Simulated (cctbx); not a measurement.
# Bonding in the diffraction of YS

YS, cubic, space group Fm3̄m (No. 225), with a = 5.525 Å. Static structure factors of the conventional cell, from a density by PBE in GPAW (a 450 eV cutoff and 6 × 6 × 6 k-points), are set against those of free spherical atoms at the same places. The geometry is the one relaxed with PBE. The right panel gives the relative changes of the structure factors for X-rays and for electrons, without the weakest reflections.

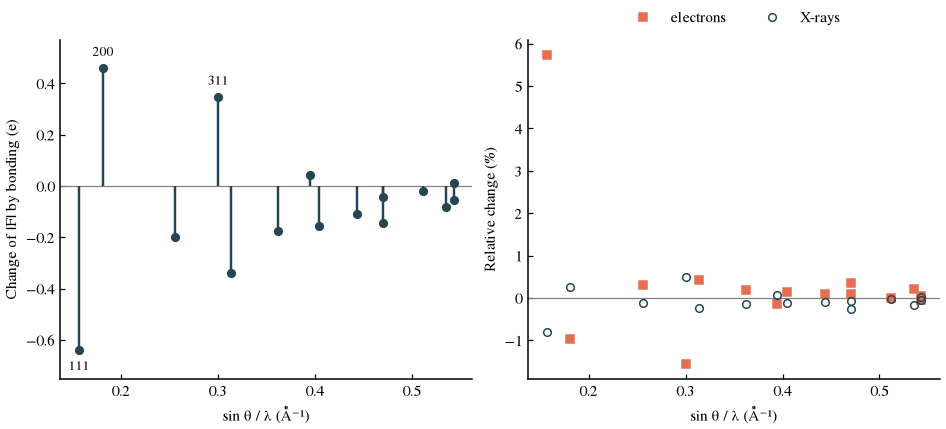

Among the reflections shown the largest change is on 111: |F| goes from 80.83 to 80.19 e, a change of −0.8 %. Past 0.36 Å⁻¹ no reflection shown changes by more than 0.18 e. The outer electrons, which bonding moves, are spread out in space, so they scatter to low angles; the compact cores rule the rest. Electrons feel the nuclei and the electrons together, and at low angles the two nearly cancel, so the same change of density weighs more: for electrons the structure factor of 111 changes by 5.7 %, for X-rays by −0.8 %.

| reflection | d (Å) | free atoms (e) | crystal (e) | change (e) |
| --- | --- | --- | --- | --- |
| 111 | 3.190 | 80.83 | 80.19 | −0.641 |
| 200 | 2.762 | 172.52 | 172.97 | 0.458 |
| 220 | 1.953 | 152.29 | 152.09 | −0.198 |
| 311 | 1.666 | 69.78 | 70.13 | 0.346 |
| 222 | 1.595 | 139.38 | 139.04 | −0.338 |
| 400 | 1.381 | 130.11 | 129.93 | −0.177 |
| 331 | 1.268 | 61.38 | 61.42 | 0.043 |
| 420 | 1.235 | 122.97 | 122.82 | −0.158 |

Values given without a source come from calculations.

Measured cost of this study's runs, whether or not they are used above (YS), on shared hosts:

| program | run | level | atoms | k-mesh | cutoff | hardware | wall time |
| --- | --- | --- | --- | --- | --- | --- | --- |
| GPAW | SCF and density | PBE | 2 | 6×6×6 | 450 eV | 4 MPI ranks of Arm Neoverse V2 | 4.4 s |
| cctbx | structure factors | – | – | – | – | 1 thread of Arm Neoverse V2 | 0.27 s |

Each time is that of one step. Some steps read the files of earlier runs, which need not all be listed here.
